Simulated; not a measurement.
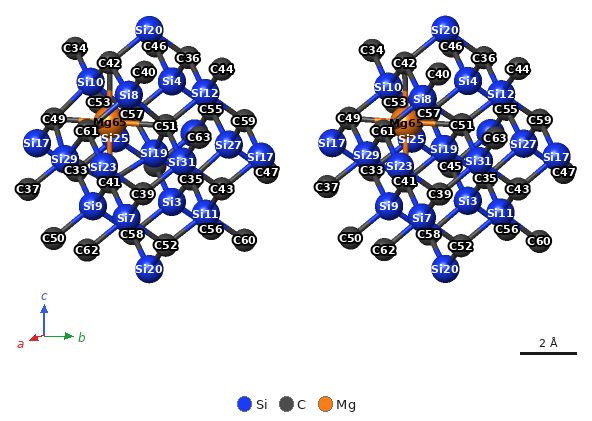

Two geometries of a defect cell of composition Si$_{32}$C$_{32}$Mg (cell charge +2), drawn at one scale. One is the start of a relaxation, the other its converged end. The picture is a ball-and-stick view of the atoms within 5.0 Å of the atom that moves most (axes of the cell of the calculation (origin shifted)), seen slightly off an axis.

Theory: DFT, PBEsol, PAW, plane waves. (plane-wave cutoff 420 eV; k-point mesh 1 × 1 × 1; mesh shifted by (0.25, 0.25, 0.25); no spin polarisation; atoms relaxed in a fixed cell; force threshold 0.03 eV/Å; at most 80 steps)

### Which one is relaxed?

The left one is the relaxed one. The atoms of the start lie slightly off their symmetric places, so part of the fall in energy undoes that. Si19 moves most: 0.29 Å along [−1 1 −1]. Largest moves by element: Si 0.29 Å, C 0.16 Å, Mg 0.02 Å. The lattice vectors keep their values. Near-neighbour distances that change, for instance: Si8–Si19 3.062 → 3.515 Å, Si19–Si29 3.049 → 3.498 Å, Si8–Si29 3.079 → 3.516 Å, Si10–Si19 3.062 → 3.498 Å. Among the angles between lasting bonds that change: Si10–C57–Si19 109.1° → 123.9°, Si19–C41–Si29 110.7° → 123.9°, C49–Si10–C57 112.6° → 101.6°. The energy falls by 6.871 eV per cell of the calculation in 3 accepted moves (4 points after the start). Largest force component: 8.7 eV/Å at the start, 0.026 eV/Å at the end. The line search rejected the trial step at point 3 of the run. The run took 12 s on 1 × NVIDIA H100 80GB HBM3 with 4 threads of AMD EPYC 7R13 Processor, peak memory 1.3 GiB.

Limits of the set-up: the cell is charged, on a uniform background, and energies carry no finite-size correction.
